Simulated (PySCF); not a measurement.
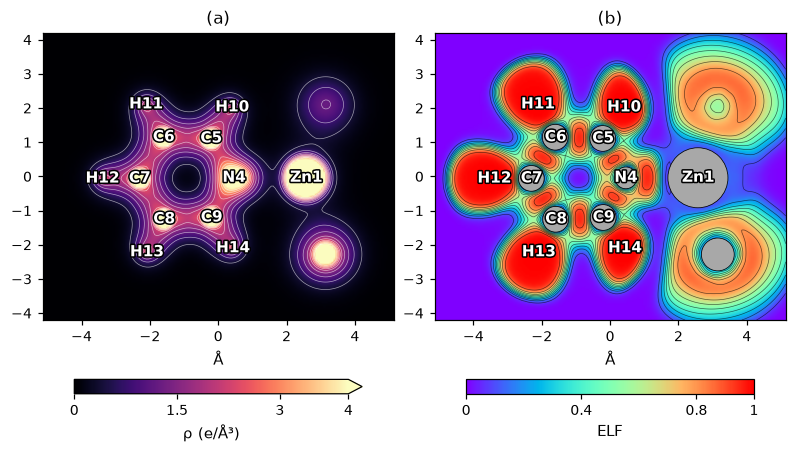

Figure. C₁₀H₁₀Br₂N₂Zn (SMILES [Br][Zn]([Br])(<-[n]1ccccc1)<-[n]1ccccc1). (a) total electron density; (b) ELF on the plane of atoms N4, C9 and C8. Grey discs cover the atomic cores in the ELF map.

Geometry: PBE0-D3(BJ)/def2-SVP.

The calculation used PySCF 2.14.0, CAM-B3LYP/def2-SVPD, SCF density, gas phase.

```yaml
atoms:
  - { symbol: Zn, position_ang: [1.7386, -0.0181, 1.0693] }
  - { symbol: Br, position_ang: [1.3514, -0.0287, 3.3966] }
  - { symbol: Br, position_ang: [3.6263, -0.0276, -0.3562] }
  - { symbol: N, position_ang: [0.5831, 1.6027, 0.3694] }
  - { symbol: C, position_ang: [-0.4463, 2.0583, 1.0895] }
  - { symbol: C, position_ang: [-1.2521, 3.0996, 0.6425] }
  - { symbol: C, position_ang: [-0.9648, 3.6864, -0.5881] }
  - { symbol: C, position_ang: [0.1179, 3.2130, -1.3254] }
  - { symbol: C, position_ang: [0.8696, 2.1634, -0.8088] }
  - { symbol: H, position_ang: [-0.5996, 1.5721, 2.0591] }
  - { symbol: H, position_ang: [-2.0858, 3.4452, 1.2562] }
  - { symbol: H, position_ang: [-1.5757, 4.5099, -0.9662] }
  - { symbol: H, position_ang: [0.3857, 3.6500, -2.2889] }
  - { symbol: H, position_ang: [1.7420, 1.7511, -1.3281] }
  - { symbol: N, position_ang: [0.5600, -1.6144, 0.3510] }
  - { symbol: C, position_ang: [0.8035, -2.1232, -0.8602] }
  - { symbol: C, position_ang: [0.0408, -3.1573, -1.3911] }
  - { symbol: C, position_ang: [-1.0072, -3.6709, -0.6308] }
  - { symbol: C, position_ang: [-1.2506, -3.1388, 0.6336] }
  - { symbol: C, position_ang: [-0.4365, -2.1086, 1.0914] }
  - { symbol: H, position_ang: [1.6536, -1.6842, -1.3942] }
  - { symbol: H, position_ang: [0.2738, -3.5519, -2.3816] }
  - { symbol: H, position_ang: [-1.6254, -4.4846, -1.0180] }
  - { symbol: H, position_ang: [-2.0562, -3.5178, 1.2648] }
  - { symbol: H, position_ang: [-0.5560, -1.6620, 2.0847] }
```

Question: Describe what can be read from this map.

Answer: The plane passes through Zn, N, C and H nuclei.
C–N (1.34 Å): the density is about 2.5 e/Å³ at the midpoint; the ELF peaks at about 0.90 between the atoms, as expected for a covalent bond.
C–C (1.39 Å): the density is about 2.1 e/Å³ at the midpoint; the ELF peaks at about 0.95 between the atoms, as expected for a covalent bond.
Zn–N (2.11 Å): the density is about 0.47 e/Å³ at the midpoint; the ELF peaks at about 0.95 in the valence shell of N, 0.6 Å from its nucleus, and is about 0.25 at the midpoint.
C–H (1.10 Å): ρ at the midpoint is about 2.1 e/Å³; the ELF climbs to about 1 towards the hydrogen, as it does in any bond to H: an ordinary covalent bond to hydrogen.
The ELF also peaks beside Br3 and Br2, away from the bonds: lone-pair regions.

Timing: the TDDFT CAM-B3LYP/def2-SVPD run behind this (25 atoms in its input) took 4.2 min of wall time on 2 threads of AMD EPYC 9R45, with a peak memory of 4.5 GiB. The host was shared with other jobs, which can slow a run.
